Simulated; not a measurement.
**CH$_{6}$SSi···HF: density, localisation and related maps**

The calculation's input:

```
crystal:
  periodic: [false, false, false]
  atoms:
    - {symbol: Si, position_ang: [-0.929061, 0.209598, -0.207843]}
    - {symbol: F, position_ang: [2.613834, 0.394611, -0.650616]}
    - {symbol: H, position_ang: [-0.754696, 0.438605, -1.663465]}
    - {symbol: H, position_ang: [-2.362986, 0.383404, 0.138720]}
    - {symbol: C, position_ang: [-0.270878, -1.438505, 0.340901]}
    - {symbol: H, position_ang: [1.988648, 0.920555, -0.187306]}
    - {symbol: S, position_ang: [0.232646, 1.705721, 0.847070]}
    - {symbol: H, position_ang: [-0.357731, -1.554656, 1.423491]}
    - {symbol: H, position_ang: [-0.835153, -2.244952, -0.133789]}
    - {symbol: H, position_ang: [0.779747, -1.534528, 0.059171]}
    - {symbol: H, position_ang: [-0.104271, 2.720247, 0.033767]}
basis:
  gaussian: {orbitals: def2-TZVPP}
hamiltonian: {xc: pbe0, dispersion: d4}
output: {orbitals: {seedname: orbitals}}
```

Launched as:

```sh
dft run in.yaml --threads 4 --pin off --events-out ev --progress --plain --max-ram 9574MiB
```

The product side of a reaction path; geometry: PBE0-D4/def2-TZVP.

These are results of RKS PBE0-D4/def2-TZVPP, not measurements.

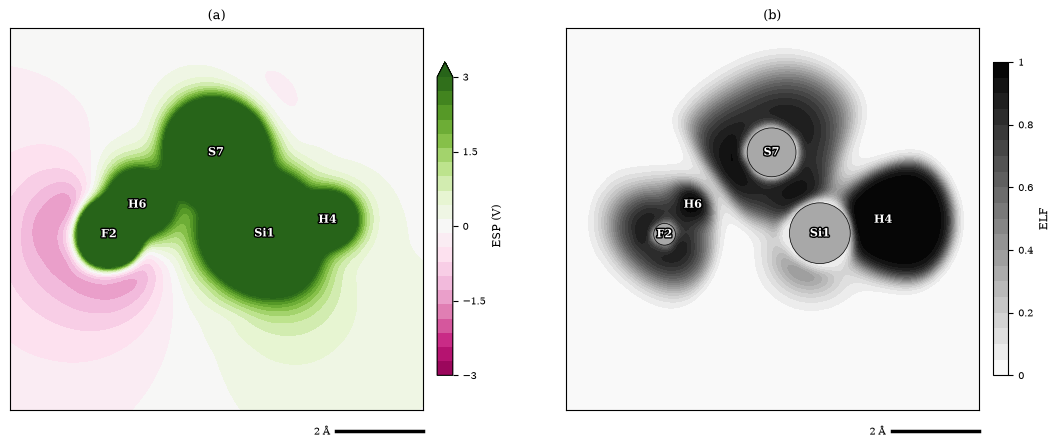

Figure 1. (a) electrostatic potential; (b) electron localisation function on the plane of atoms H4, Si1 and S7. Grey discs cover the atomic cores in the ELF map.

Read the bonding off the picture.

Answer. The plane passes through Si, F, H and S nuclei. S7···H6 (2.18 Å): the ELF dips to about 0.20 between them (by its geometry a hydrogen bond between the two molecules, with no shared pair). Si–S (2.17 Å): the ELF peaks at about 0.90 between the atoms (localised, covalent bonding). F–H (0.94 Å): the ELF climbs to about 1 towards the hydrogen, as it does in any bond to H (a covalent bond by its length). Si–H (1.49 Å): the ELF climbs to about 1 towards the hydrogen. The ELF also peaks beside F2 and S7, away from the bonds: lone-pair regions. Outside the dense part of the complex the potential is most negative (−1.6 V) near F2.

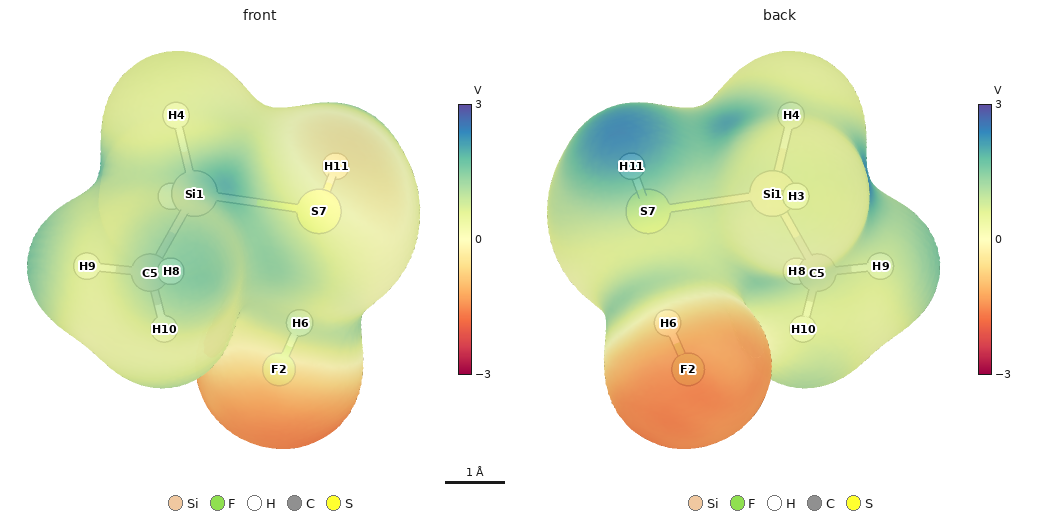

Figure 2. The electrostatic potential painted on the density surface at 0.004 e/bohr³, seen from the front and from behind; the colour scale runs from red (negative) to blue (positive).

Describe the electrostatic potential map.

Answer. The most negative region (about −1.6 V) lies over F2, the most positive (about +2.4 V) over Si1 and H11.

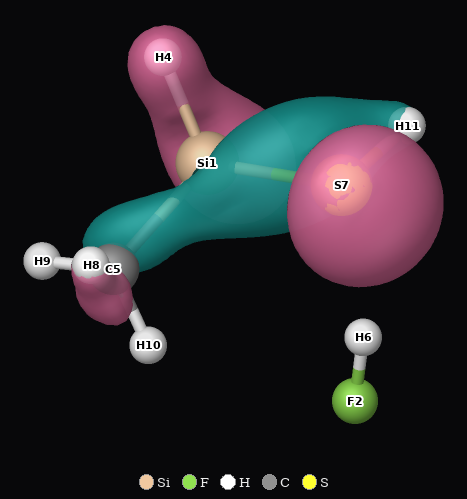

Figure 3. The HOMO−1 at ±0.15 Å⁻³ᐟ² (teal and pink are the two phases), seen at a tilt.

What is the character of this orbital?

Answer. By Hirshfeld shares it lies mainly on S7 (about 50 %), Si1 (about 20 %), H3 (about 10 %) and C5 (about 5 %). Its energy is −9.51 eV.

Run time: the PBE0-D4/def2-TZVPP run behind this (11 atoms in its input) took 2.1 s of wall time on 4 threads of Arm Neoverse V2. The host was shared with other jobs. The program was a development build.
